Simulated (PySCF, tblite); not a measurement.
# C₁₀H₁₁Cl₃N₂OTi, an adsorbate on a surface model (graphene edge): infrared bands, NMR shifts, interaction energy, core binding energies and electronic excitations, part 3 of 4

tblite 0.8.0 and PySCF 2.14.0. Atoms count from 0, parts from 1.

## Step 5: Interaction energy: PBE0-D3(BJ)/def2-SVP

What the job is given:

```
{"job": {"kind": "inter", "xc": "PBE0", "basis": "def2-SVP", "disp": "d3bj", "pairs": false}, "charge": 0, "multiplicity": 1, "parts": [{"atoms": "0-21", "charge": 0, "multiplicity": 1}, {"atoms": "22-27", "charge": 0, "multiplicity": 1}]}
C      2.231178    -0.154691    -1.364658
C      0.963049     0.283762    -1.776866
C     -0.133469     0.052928    -0.991743
C      0.000083    -0.618957     0.241839
C      1.276936    -1.078850     0.655120
C      2.383238    -0.825456    -0.183356
C      1.403501    -1.756002     1.886835
C      0.311384    -1.961955     2.683703
C     -0.954766    -1.503940     2.298265
C     -1.119640    -0.837716     1.103052
O     -2.315981    -0.366314     0.738338
Ti    -2.843269     1.212807     0.371473
Cl    -4.446590     1.849375     1.697420
Cl    -2.946895     2.429777    -1.436558
Cl    -1.269244     2.330726     1.367258
H      3.086933     0.041160    -1.993216
H      0.857825     0.804700    -2.716678
H     -1.128984     0.377775    -1.316186
H      3.357979    -1.167783     0.132302
H      2.379919    -2.100817     2.192153
H      0.414145    -2.474139     3.628531
H     -1.814365    -1.645300     2.939994
N     -4.496724     0.056609    -0.681704
N     -5.141372    -0.912728     0.200038
H     -4.242220    -0.454695    -1.537699
H     -5.223485     0.731201    -0.952522
H     -5.512762    -0.381059     0.992456
H     -4.403399    -1.518668     0.568964
```

With the program's defaults for keys left out, this is: PBE0-D3(BJ)/def2-SVP interaction energy, counterpoise and uncorrected, gas phase.

The program printed:

```text
part 1, own basis, geometry of the cluster
coarse grid: 100688 points
cycle   1  E = -2688.4919290061  dE =  2.713e+00  |g| = 9.991e-01  |ddm| = 6.359e+00
cycle   2  E = -2675.0147058555  dE =  1.348e+01  |g| = 7.613e+00  |ddm| = 4.792e+00
cycle   3  E = -2688.4886135446  dE = -1.347e+01  |g| = 1.166e+00  |ddm| = 4.044e+00
cycle   4  E = -2688.7376955839  dE = -2.491e-01  |g| = 3.071e-01  |ddm| = 1.036e+00
cycle   5  E = -2688.7606998637  dE = -2.300e-02  |g| = 1.051e-01  |ddm| = 3.281e-01
cycle   6  E = -2688.7615464096  dE = -8.465e-04  |g| = 7.453e-02  |ddm| = 1.525e-01
cycle   7  E = -2688.7630066802  dE = -1.460e-03  |g| = 1.703e-02  |ddm| = 9.558e-02
cycle   8  E = -2688.7630836971  dE = -7.702e-05  |g| = 5.365e-03  |ddm| = 2.438e-02
cycle   9  E = -2688.7630910270  dE = -7.330e-06  |g| = 1.243e-03  |ddm| = 5.934e-03
final grid: 209384 points
cycle  10  E = -2688.7631739657  dE =  4.657e-07  |g| = 2.025e-03  |ddm| = 7.222e-03
cycle  11  E = -2688.7631704170  dE =  3.549e-06  |g| = 4.088e-03  |ddm| = 7.022e-03
cycle  12  E = -2688.7631748091  dE = -4.392e-06  |g| = 1.028e-03  |ddm| = 5.130e-03
cycle  13  E = -2688.7631750836  dE = -2.745e-07  |g| = 2.800e-04  |ddm| = 1.109e-03
cycle  14  E = -2688.7631751026  dE = -1.901e-08  |g| = 3.829e-05  |ddm| = 2.658e-04
cycle  15  E = -2688.7631751030  dE = -3.747e-10  |g| = 2.208e-05  |ddm| = 6.292e-05
converged SCF energy = -2688.7631751030

part 2, own basis, geometry of the cluster
coarse grid: 4608 points
cycle   1  E = -111.6177811345  dE =  2.217e-03  |g| = 2.971e-01  |ddm| = 2.197e+00
cycle   2  E = -111.6204630528  dE = -2.682e-03  |g| = 2.828e-01  |ddm| = 4.621e-01
cycle   3  E = -111.6376934653  dE = -1.723e-02  |g| = 4.148e-02  |ddm| = 2.554e-01
cycle   4  E = -111.6380452672  dE = -3.518e-04  |g| = 2.991e-03  |ddm| = 3.367e-02
cycle   5  E = -111.6380472798  dE = -2.013e-06  |g| = 4.845e-04  |ddm| = 3.595e-03
final grid: 43472 points
cycle   6  E = -111.6431633696  dE = -7.994e-06  |g| = 6.137e-03  |ddm| = 1.097e-02
cycle   7  E = -111.6431601808  dE =  3.189e-06  |g| = 7.279e-03  |ddm| = 1.089e-02
cycle   8  E = -111.6431717728  dE = -1.159e-05  |g| = 1.268e-04  |ddm| = 5.848e-03
cycle   9  E = -111.6431717760  dE = -3.143e-09  |g| = 2.485e-05  |ddm| = 1.122e-04
cycle  10  E = -111.6431717761  dE = -8.291e-11  |g| = 1.881e-05  |ddm| = 3.129e-05
converged SCF energy = -111.6431717761

part 1, own basis, relaxed alone
coarse grid: 100688 points
cycle   1  E = -2688.5485148982  dE =  2.740e+00  |g| = 9.444e-01  |ddm| = 6.354e+00
cycle   2  E = -2680.8768342406  dE =  7.672e+00  |g| = 6.365e+00  |ddm| = 4.009e+00
cycle   3  E = -2688.6552985055  dE = -7.778e+00  |g| = 7.794e-01  |ddm| = 3.325e+00
cycle   4  E = -2688.7495379666  dE = -9.424e-02  |g| = 3.090e-01  |ddm| = 7.979e-01
cycle   5  E = -2688.7731322525  dE = -2.359e-02  |g| = 6.073e-02  |ddm| = 2.924e-01
cycle   6  E = -2688.7735982493  dE = -4.660e-04  |g| = 4.254e-02  |ddm| = 1.037e-01
cycle   7  E = -2688.7740175003  dE = -4.193e-04  |g| = 1.626e-02  |ddm| = 6.213e-02
cycle   8  E = -2688.7740908452  dE = -7.334e-05  |g| = 3.423e-03  |ddm| = 2.234e-02
cycle   9  E = -2688.7740936813  dE = -2.836e-06  |g| = 9.699e-04  |ddm| = 3.986e-03
final grid: 209384 points
cycle  10  E = -2688.7741407699  dE =  8.356e-07  |g| = 2.168e-03  |ddm| = 5.854e-03
cycle  11  E = -2688.7741321285  dE =  8.641e-06  |g| = 6.145e-03  |ddm| = 7.869e-03
cycle  12  E = -2688.7741417799  dE = -9.651e-06  |g| = 9.446e-04  |ddm| = 5.884e-03
cycle  13  E = -2688.7741420261  dE = -2.462e-07  |g| = 8.457e-05  |ddm| = 1.029e-03
cycle  14  E = -2688.7741420280  dE = -1.847e-09  |g| = 1.873e-05  |ddm| = 1.154e-04
cycle  15  E = -2688.7741420280  dE = -8.549e-11  |g| = 1.135e-05  |ddm| = 3.333e-05
converged SCF energy = -2688.7741420280

part 2, own basis, relaxed alone
coarse grid: 4608 points
cycle   1  E = -111.6205187400  dE =  5.141e-02  |g| = 3.162e-01  |ddm| = 2.209e+00
cycle   2  E = -111.6213957055  dE = -8.770e-04  |g| = 3.192e-01  |ddm| = 5.249e-01
cycle   3  E = -111.6434532356  dE = -2.206e-02  |g| = 3.981e-02  |ddm| = 2.683e-01
cycle   4  E = -111.6437718265  dE = -3.186e-04  |g| = 3.526e-03  |ddm| = 3.451e-02
cycle   5  E = -111.6437745553  dE = -2.729e-06  |g| = 4.850e-04  |ddm| = 3.786e-03
final grid: 43472 points
cycle   6  E = -111.6489885758  dE = -8.642e-06  |g| = 6.244e-03  |ddm| = 1.157e-02
cycle   7  E = -111.6489851127  dE =  3.463e-06  |g| = 7.465e-03  |ddm| = 1.058e-02
cycle   8  E = -111.6489972497  dE = -1.214e-05  |g| = 1.599e-04  |ddm| = 5.723e-03
cycle   9  E = -111.6489972548  dE = -5.089e-09  |g| = 2.252e-05  |ddm| = 1.576e-04
cycle  10  E = -111.6489972550  dE = -1.557e-10  |g| = 9.268e-06  |ddm| = 4.405e-05
converged SCF energy = -111.6489972550

cluster
final grid: 252856 points
cycle   1  E = -2800.4525197095  dE = -4.597e-02  |g| = 1.167e-01  |ddm| = 1.054e+00
cycle   2  E = -2800.4295839043  dE =  2.294e-02  |g| = 3.279e-01  |ddm| = 4.364e-01
cycle   3  E = -2800.4557389589  dE = -2.616e-02  |g| = 6.131e-02  |ddm| = 3.353e-01
cycle   4  E = -2800.4566220362  dE = -8.831e-04  |g| = 1.623e-02  |ddm| = 6.796e-02
cycle   5  E = -2800.4566720117  dE = -4.998e-05  |g| = 7.932e-03  |ddm| = 2.072e-02
cycle   6  E = -2800.4566842038  dE = -1.219e-05  |g| = 3.102e-03  |ddm| = 1.047e-02
cycle   7  E = -2800.4566863853  dE = -2.182e-06  |g| = 9.036e-04  |ddm| = 4.051e-03
cycle   8  E = -2800.4566865836  dE = -1.983e-07  |g| = 2.292e-04  |ddm| = 1.173e-03
cycle   9  E = -2800.4566865977  dE = -1.403e-08  |g| = 9.103e-05  |ddm| = 3.650e-04
cycle  10  E = -2800.4566866000  dE = -2.348e-09  |g| = 3.244e-05  |ddm| = 1.471e-04
cycle  11  E = -2800.4566866003  dE = -2.619e-10  |g| = 1.459e-05  |ddm| = 5.244e-05
converged SCF energy = -2800.4566866003

part 1 in the basis of the cluster
final grid: 252856 points
cycle   1  E = -2688.7681835162  dE = -5.008e-03  |g| = 1.033e-02  |ddm| = 4.361e-01
cycle   2  E = -2688.7681351777  dE =  4.834e-05  |g| = 1.899e-02  |ddm| = 3.419e-02
cycle   3  E = -2688.7682073294  dE = -7.215e-05  |g| = 8.989e-03  |ddm| = 2.457e-02
cycle   4  E = -2688.7682280040  dE = -2.067e-05  |g| = 1.683e-03  |ddm| = 1.023e-02
cycle   5  E = -2688.7682287403  dE = -7.363e-07  |g| = 6.578e-04  |ddm| = 2.950e-03
cycle   6  E = -2688.7682288638  dE = -1.235e-07  |g| = 1.468e-04  |ddm| = 9.858e-04
cycle   7  E = -2688.7682288696  dE = -5.803e-09  |g| = 4.782e-05  |ddm| = 2.276e-04
cycle   8  E = -2688.7682288702  dE = -5.666e-10  |g| = 1.779e-05  |ddm| = 7.041e-05
converged SCF energy = -2688.7682288702

part 2 in the basis of the cluster
final grid: 252856 points
cycle   1  E = -111.6487347399  dE = -5.557e-03  |g| = 1.990e-02  |ddm| = 3.551e-01
cycle   2  E = -111.6487972741  dE = -6.253e-05  |g| = 2.054e-02  |ddm| = 4.304e-02
cycle   3  E = -111.6488893709  dE = -9.210e-05  |g| = 3.414e-03  |ddm| = 1.824e-02
cycle   4  E = -111.6488920166  dE = -2.646e-06  |g| = 1.593e-03  |ddm| = 4.613e-03
cycle   5  E = -111.6488925708  dE = -5.542e-07  |g| = 1.493e-04  |ddm| = 1.302e-03
cycle   6  E = -111.6488925771  dE = -6.370e-09  |g| = 1.757e-05  |ddm| = 2.070e-04
cycle   7  E = -111.6488925774  dE = -2.582e-10  |g| = 3.740e-06  |ddm| = 7.347e-05
converged SCF energy = -111.6488925774

Interaction energy (kcal/mol)
  counterpoise      -29.139
  uncorrected       -35.896
  dispersion part    -4.311
  deformation        10.309
  binding           -18.830

Decomposition of the uncorrected value (kcal/mol)
  electrostatic     -56.017
  Pauli              55.895
  orbital           -31.463
  dispersion         -4.311

Charge of each part in the cluster: -0.129 0.129
```

Wall time 4.4 min (1 thread of Arm Neoverse V2, shared host); peak memory 1.8 GiB.

Contacts at this geometry (a selection, picked against the atoms' radii; other short pairs can be missing):

```
     atoms  distance (Å)  kind (by distance and angle)  angle (°)
Ti11···N22          2.28              bonding distance          –
H26···Cl12          2.57                 hydrogen bond        121
```

The decomposition goes in steps from the parts' own densities: electrostatics between them unchanged, then the rise on making their orbitals orthogonal (called Pauli here; it holds the exchange-correlation between the parts too, so it can be small or negative at long range), then orbital relaxation, then the dispersion term. Charges of the parts share the cluster's density out in proportion to the parts' own densities.

The SCF energies in the log hold no dispersion term; the tabulated energies do.

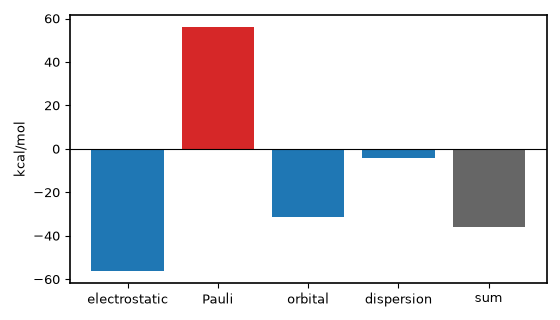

The terms of the uncorrected interaction energy.

The parts:

```
part                                 SMILES  deformation (kcal/mol)  HOMO alone (eV)  charge in the cluster (e)
   1  [Cl][Ti]([Cl])([Cl])[O]c1cccc2ccccc12                    6.65            -6.63                     -0.129
   2                                     NN                    3.66            -6.55                      0.129
```

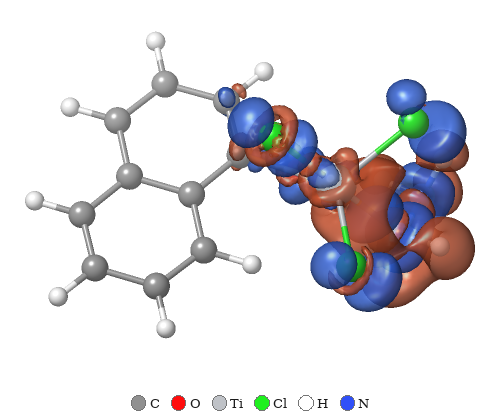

Density of the cluster less that of its parts, at ±0.01 e/Å³ (gain blue, loss red).

## Step 6: Core holes by ΔSCF: SCAN, X2C

Settings changed since step 5:

```diff
@@ -1,2 +1,2 @@
-{"job": {"kind": "inter", "xc": "PBE0", "basis": "def2-SVP", "disp": "d3bj", "pairs": false}, "charge": 0, "multiplicity": 1, "parts": [{"atoms": "0-21", "charge": 0, "multiplicity": 1}, {"atoms": "22-27", "charge": 0, "multiplicity": 1}]}
+{"job": {"kind": "xps", "holes": 3}, "charge": 0, "multiplicity": 1, "parts": [{"atoms": "0-21", "charge": 0, "multiplicity": 1}, {"atoms": "22-27", "charge": 0, "multiplicity": 1}]}
 C      2.231178    -0.154691    -1.364658
```

Level: delta-SCF UKS SCAN, pcX-2 on the ionised atom, pcseg-1 elsewhere, spin-free X2C.

The program printed:

```text
ground state, core basis on atom 12 (Cl), 364 functions
  cycle   1  E = -2810.21101808  |g| = 9.99e-01
  cycle   2  E = -2798.94589101  |g| = 7.05e+00
  cycle   3  E = -2810.26016333  |g| = 9.52e-01
  cycle   4  E = -2810.31146459  |g| = 7.77e-01
  cycle   5  E = -2810.44841217  |g| = 1.33e-01
  cycle   6  E = -2810.45099145  |g| = 9.14e-02
  cycle   7  E = -2810.45287688  |g| = 3.83e-02
  cycle   8  E = -2810.45331162  |g| = 8.12e-03
  cycle   9  E = -2810.45332165  |g| = 3.82e-03
  cycle  10  E = -2810.45332203  |g| = 1.30e-03
  cycle  11  E = -2810.45332417  |g| = 4.09e-04
  E(ground) = -2810.39332999 Eh
hole in Cl 2p of atom 12
  cycle   1  E = -2802.39936324  |g| = 1.72e+00
  cycle   2  E = -2795.34736278  |g| = 3.53e+00
  cycle   3  E = -2798.43305583  |g| = 2.34e+00
  cycle   4  E = -2802.61440022  |g| = 7.23e-01
  cycle   5  E = -2800.65215124  |g| = 2.22e+00
  cycle   6  E = -2802.08829123  |g| = 1.20e+00
  cycle   7  E = -2802.85015112  |g| = 3.11e-01
  cycle   8  E = -2802.86339276  |g| = 2.29e-01
  cycle   9  E = -2802.89263677  |g| = 5.69e-02
  cycle  10  E = -2802.89429947  |g| = 2.96e-02
  cycle  11  E = -2802.89468026  |g| = 1.77e-02
  cycle  12  E = -2802.89484056  |g| = 5.04e-03
  cycle  13  E = -2802.89485702  |g| = 2.05e-03
  cycle  14  E = -2802.89485835  |g| = 1.47e-03
  cycle  15  E = -2802.89486174  |g| = 3.96e-04
  E(ion) = -2802.84403633 Eh   <S^2> = 0.7518   hole on atom = 1.001   binding energy = 205.427 eV
  2p3/2 = 204.856 eV   2p1/2 = 206.509 eV
ground state, core basis on atom 22 (N), 353 functions
  cycle   1  E = -2810.28004407  |g| = 7.66e-02
  cycle   2  E = -2810.27743830  |g| = 1.02e-01
  cycle   3  E = -2810.27501529  |g| = 1.43e-01
  cycle   4  E = -2810.28018674  |g| = 1.46e-02
  cycle   5  E = -2810.28023161  |g| = 6.58e-03
  cycle   6  E = -2810.28024113  |g| = 2.99e-03
  cycle   7  E = -2810.28024182  |g| = 9.54e-04
  cycle   8  E = -2810.28024230  |g| = 2.76e-04
  E(ground) = -2810.23647175 Eh
hole in N 1s of atom 22
  cycle   1  E = -2794.60674091  |g| = 1.86e+00
  cycle   2  E = -2782.97507842  |g| = 4.21e+00
  cycle   3  E = -2791.73007961  |g| = 1.82e+00
  cycle   4  E = -2786.21943047  |g| = 3.80e+00
  cycle   5  E = -2793.47900827  |g| = 1.52e+00
  cycle   6  E = -2794.28948959  |g| = 1.64e+00
  cycle   7  E = -2794.03355196  |g| = 1.34e+00
  cycle   8  E = -2795.29728712  |g| = 2.11e-01
  cycle   9  E = -2795.30152334  |g| = 2.10e-01
  cycle  10  E = -2795.31823129  |g| = 9.58e-02
  cycle  11  E = -2795.32156445  |g| = 3.67e-02
  cycle  12  E = -2795.32216953  |g| = 1.49e-02
  cycle  13  E = -2795.32225862  |g| = 7.85e-03
  cycle  14  E = -2795.32229343  |g| = 2.57e-03
  cycle  15  E = -2795.32229456  |g| = 2.15e-03
  cycle  16  E = -2795.32229638  |g| = 8.04e-04
  cycle  17  E = -2795.32229779  |g| = 3.24e-04
  E(ion) = -2795.27735917 Eh   <S^2> = 0.7702   hole on atom = 1.000   binding energy = 407.058 eV
ground state, core basis on atom 23 (N), 353 functions
  cycle   1  E = -2810.28089081  |g| = 7.50e-02
  cycle   2  E = -2810.27985819  |g| = 6.58e-02
  cycle   3  E = -2810.27488951  |g| = 1.54e-01
  cycle   4  E = -2810.28090725  |g| = 2.03e-02
  cycle   5  E = -2810.28098841  |g| = 4.64e-03
  cycle   6  E = -2810.28099402  |g| = 2.34e-03
  cycle   7  E = -2810.28099501  |g| = 6.34e-04
  cycle   8  E = -2810.28099430  |g| = 1.83e-04
  E(ground) = -2810.23767942 Eh
hole in N 1s of atom 23
  cycle   1  E = -2794.65007076  |g| = 1.85e+00
  cycle   2  E = -2784.68589643  |g| = 3.75e+00
  cycle   3  E = -2788.52015038  |g| = 2.41e+00
  cycle   4  E = -2782.59897456  |g| = 4.78e+00
  cycle   5  E = -2795.05815296  |g| = 7.17e-01
  cycle   6  E = -2788.95259890  |g| = 3.40e+00
  cycle   7  E = -2794.00876986  |g| = 1.46e+00
  cycle   8  E = -2795.04752197  |g| = 6.05e-01
  cycle   9  E = -2795.31380543  |g| = 2.63e-01
  cycle  10  E = -2795.34237510  |g| = 1.37e-01
  cycle  11  E = -2795.34928902  |g| = 8.39e-02
  cycle  12  E = -2795.35229229  |g| = 4.57e-02
  cycle  13  E = -2795.35325863  |g| = 1.72e-02
  cycle  14  E = -2795.35336285  |g| = 1.11e-02
  cycle  15  E = -2795.35344225  |g| = 3.62e-03
  cycle  16  E = -2795.35344593  |g| = 2.85e-03
  cycle  17  E = -2795.35345132  |g| = 1.17e-03
  cycle  18  E = -2795.35345266  |g| = 6.44e-04
  cycle  19  E = -2795.35345281  |g| = 4.46e-04
  E(ion) = -2795.30853201 Eh   <S^2> = 0.7709   hole on atom = 1.000   binding energy = 406.243 eV

== part 1 alone, relaxed ==
ground state, core basis on atom 12 (Cl), 316 functions
  cycle   1  E = -2698.36372875  |g| = 9.46e-01
  cycle   2  E = -2686.10363664  |g| = 7.03e+00
  cycle   3  E = -2698.41383381  |g| = 8.93e-01
  cycle   4  E = -2698.49512090  |g| = 5.80e-01
  cycle   5  E = -2698.57280590  |g| = 1.34e-01
  cycle   6  E = -2698.57604673  |g| = 7.92e-02
  cycle   7  E = -2698.57746864  |g| = 3.36e-02
  cycle   8  E = -2698.57779205  |g| = 8.82e-03
  cycle   9  E = -2698.57781173  |g| = 2.74e-03
  cycle  10  E = -2698.57781014  |g| = 1.46e-03
  cycle  11  E = -2698.57781197  |g| = 4.13e-04
  E(ground) = -2698.50726438 Eh
hole in Cl 2p of atom 12
  cycle   1  E = -2690.51156878  |g| = 1.72e+00
  cycle   2  E = -2683.53049658  |g| = 3.44e+00
  cycle   3  E = -2683.16183954  |g| = 2.61e+00
  cycle   4  E = -2689.87917632  |g| = 1.07e+00
  cycle   5  E = -2690.91546124  |g| = 3.81e-01
  cycle   6  E = -2690.83487976  |g| = 5.25e-01
  cycle   7  E = -2690.99178113  |g| = 1.57e-01
  cycle   8  E = -2691.00243591  |g| = 7.56e-02
  cycle   9  E = -2691.00582873  |g| = 4.24e-02
  cycle  10  E = -2691.00679360  |g| = 1.26e-02
  cycle  11  E = -2691.00681912  |g| = 1.09e-02
  cycle  12  E = -2691.00687555  |g| = 4.07e-03
  cycle  13  E = -2691.00688285  |g| = 1.48e-03
  cycle  14  E = -2691.00688354  |g| = 6.79e-04
  cycle  15  E = -2691.00688434  |g| = 1.87e-04
  E(ion) = -2690.94445434 Eh   <S^2> = 0.7517   hole on atom = 1.001   binding energy = 205.795 eV
  2p3/2 = 205.217 eV   2p1/2 = 206.871 eV

== part 2 alone, relaxed ==
ground state, core basis on atom 0 (N), 79 functions
  cycle   1  E = -111.84334054  |g| = 3.93e-01
  cycle   2  E = -111.81377555  |g| = 5.41e-01
  cycle   3  E = -111.87774951  |g| = 5.30e-02
  cycle   4  E = -111.87822948  |g| = 1.65e-02
  cycle   5  E = -111.87826580  |g| = 9.43e-03
  cycle   6  E = -111.87828298  |g| = 5.84e-04
  cycle   7  E = -111.87828353  |g| = 1.32e-04
  E(ground) = -111.88155002 Eh
hole in N 1s of atom 0
  cycle   1  E = -96.28776941  |g| = 1.84e+00
  cycle   2  E = -95.65103855  |g| = 2.08e+00
  cycle   3  E = -96.90622330  |g| = 4.08e-01
  cycle   4  E = -96.95178807  |g| = 1.47e-01
  cycle   5  E = -96.96033888  |g| = 4.62e-02
  cycle   6  E = -96.96125860  |g| = 7.39e-03
  cycle   7  E = -96.96128615  |g| = 1.81e-03
  cycle   8  E = -96.96128981  |g| = 7.38e-04
  cycle   9  E = -96.96129094  |g| = 1.75e-04
  E(ion) = -96.96406077 Eh   <S^2> = 0.7683   hole on atom = 1.000   binding energy = 405.926 eV
ground state, core basis on atom 1 (N), 79 functions
  cycle   1  E = -111.87791673  |g| = 8.01e-02
  cycle   2  E = -111.87763750  |g| = 5.08e-02
  cycle   3  E = -111.87786259  |g| = 3.85e-02
  cycle   4  E = -111.87815367  |g| = 2.48e-03
  cycle   5  E = -111.87815462  |g| = 8.75e-04
  cycle   6  E = -111.87815528  |g| = 6.37e-05
  E(ground) = -111.88159628 Eh
hole in N 1s of atom 1
  cycle   1  E = -96.28759894  |g| = 1.84e+00
  cycle   2  E = -95.64822388  |g| = 2.08e+00
  cycle   3  E = -96.90650259  |g| = 4.07e-01
  cycle   4  E = -96.95198981  |g| = 1.48e-01
  cycle   5  E = -96.96057454  |g| = 4.62e-02
  cycle   6  E = -96.96149015  |g| = 7.30e-03
  cycle   7  E = -96.96151714  |g| = 1.76e-03
  cycle   8  E = -96.96152118  |g| = 7.09e-04
  cycle   9  E = -96.96152118  |g| = 1.69e-04
  E(ion) = -96.96401565 Eh   <S^2> = 0.7682   hole on atom = 1.000   binding energy = 405.928 eV
```

Run time: 3.4 min. Hardware: 1 thread of Arm Neoverse V2, shared host; peak memory 1.7 GiB.

The holes in one table. −ε is the ground-state orbital energy:

```
        hole  stands for                    environment  ΔSCF (eV; 2p as the shell's mean)  −ε (eV)   ⟨S²⟩
Cl2p on Cl12        Cl12          chlorine bonded to Ti                             205.41    193.2  0.752
  N1s on N22         N22  nitrogen bonded to N, Ti, 2 H                             407.06    388.3  0.770
  N1s on N23         N23      nitrogen bonded to N, 2 H                             406.24    387.2  0.771
```

With the spin-orbit splitting: Cl12 2p3/2 204.86, 2p1/2 206.51 eV. The table gives each 2p level as the mean over the whole 2p shell (two parts 2p3/2, one part 2p1/2), which differs a little from the single hole in the log.

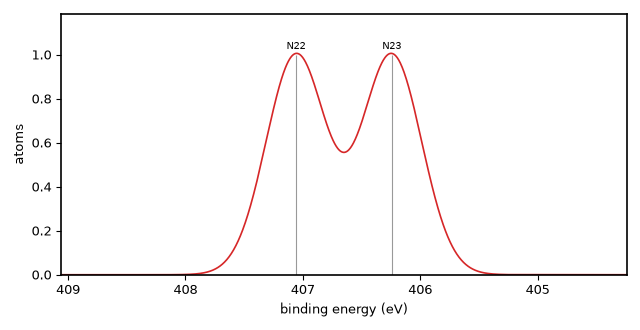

The N1s photoelectron lines, weighted by the number of atoms. Lines are broadened to a width of 0.60 eV (Gaussian).

What binding changes (parts relaxed alone, same level, their own basis):

```
        hole  alone (eV)  in the cluster  change (eV)
Cl2p on Cl12      205.77          205.41        -0.36
  N1s on N22      405.93          407.06        +1.13
  N1s on N23      405.93          406.24        +0.31
```

[end of part 3 of 4]
